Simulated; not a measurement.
**GeH2O···H2O: density, localisation and related maps**

```
atom    x (Å)    y (Å)    z (Å)
  Ge   0.0668  -0.0981  -0.8968
   O   0.8721   0.1634   1.3192
   H   0.6392  -0.6902   1.7353
   H   1.8470   0.1494   1.2502
   O  -0.9733   1.4007  -0.8926
   H  -1.7808   1.2736  -0.3619
   H  -0.9930  -1.0871  -0.1121
```

These are results of RKS PBE-D4/def2-SVP, not measurements.

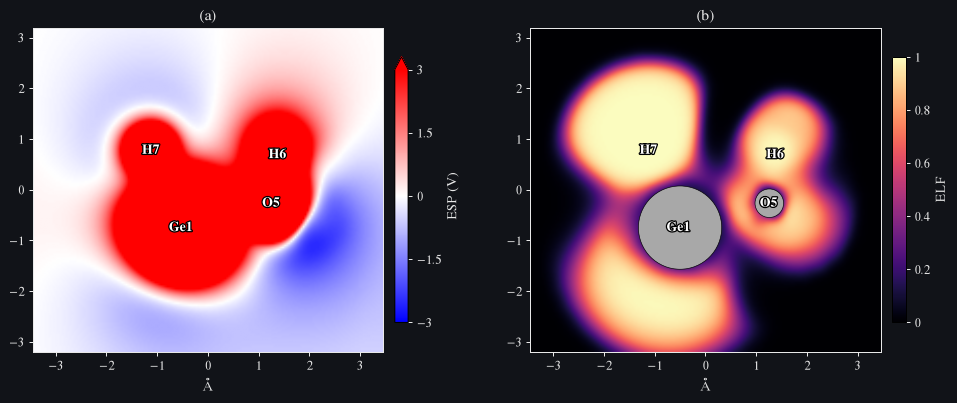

Figure 1. (a) molecular electrostatic potential; (b) ELF on the plane of atoms O5, Ge1 and H7. Grey discs cover the atomic cores in the ELF map.

### What do the fields say about this system?

The section cuts through Ge, O and H sites. Ge–O (1.82 Å): the ELF peaks at about 0.85 in the valence shell of O, 0.6 Å from its nucleus, and is about 0.30 at the midpoint. O–H (0.97 Å): the ELF climbs to about 1 towards the hydrogen, as it does in any bond to H; an ordinary covalent bond to hydrogen. Ge–H (1.65 Å): the ELF climbs to about 1 towards the hydrogen. The ELF also peaks beside O5, away from the bonds: lone-pair regions. Outside the dense part of the complex the potential is most negative (−2.5 V) near O5.

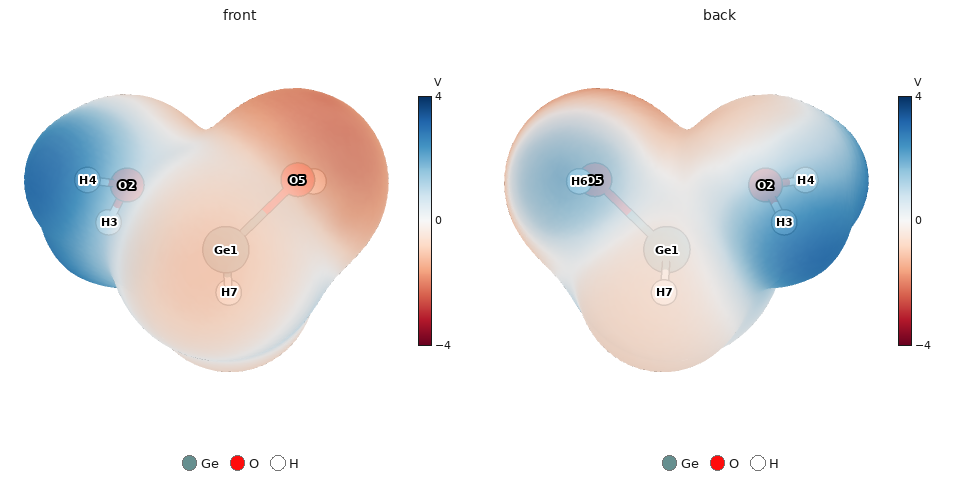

Figure 2. The electrostatic potential painted on the density surface at 0.002 e/bohr³, seen from the front and from behind; the colour scale runs from red (negative) to blue (positive).

### Which sites attract a positive test charge, and which a negative one?

A positive charge is drawn to the negative regions and a negative charge to the positive ones. The most negative region (about −2.0 V) lies over O5, the most positive (about +3.0 V) over H3 and H4. O5 is a likely acceptor of a hydrogen bond.

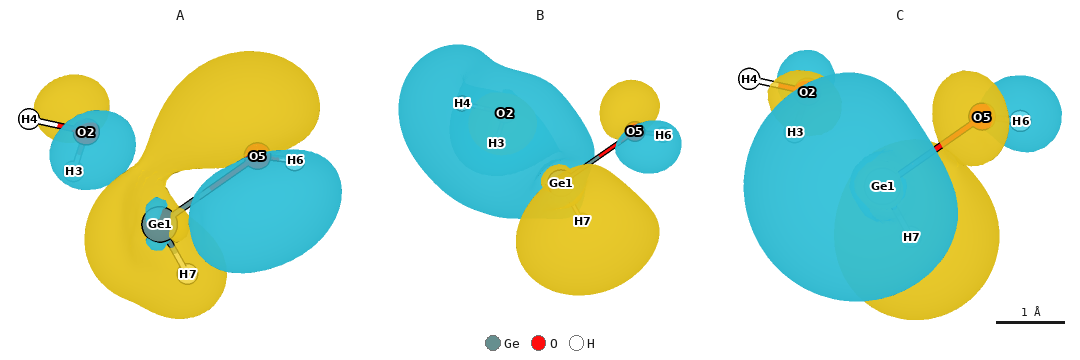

Figure 3. Three frontier orbitals at ±0.08 Å⁻³ᐟ² (yellow and cyan are the two phases), in no order.

### Which picture is the HOMO−1, the HOMO and the LUMO?

A is the HOMO−1 (−6.47 eV). By Hirshfeld shares it lies mainly on O5 (about 75 %) and Ge1 (about 15 %); largely a lone pair of O5. C is the HOMO (−5.02 eV). It lies mainly on Ge1 (about 65 %) and H7 (about 25 %). B is the LUMO (−1.47 eV). By Hirshfeld shares it lies mainly on Ge1 (about 55 %), O2 (about 15 %), H4 (about 10 %), H3 (about 10 %) and O5 (about 10 %).

### What is the HOMO–LUMO gap?

3.55 eV between the orbital energies.

The PBE-D4/def2-SVP relaxation behind this (7 atoms in its input) took 18 s of wall time on one thread of Arm Neoverse V2, with a peak memory of 0.14 GiB. The command was `dft run input.yaml --threads 1 --pin off --max-ram 2048MiB --backend cpu --events-out ev --progress --plain --runs-dir out`. The host was shared, and the program was a development build.
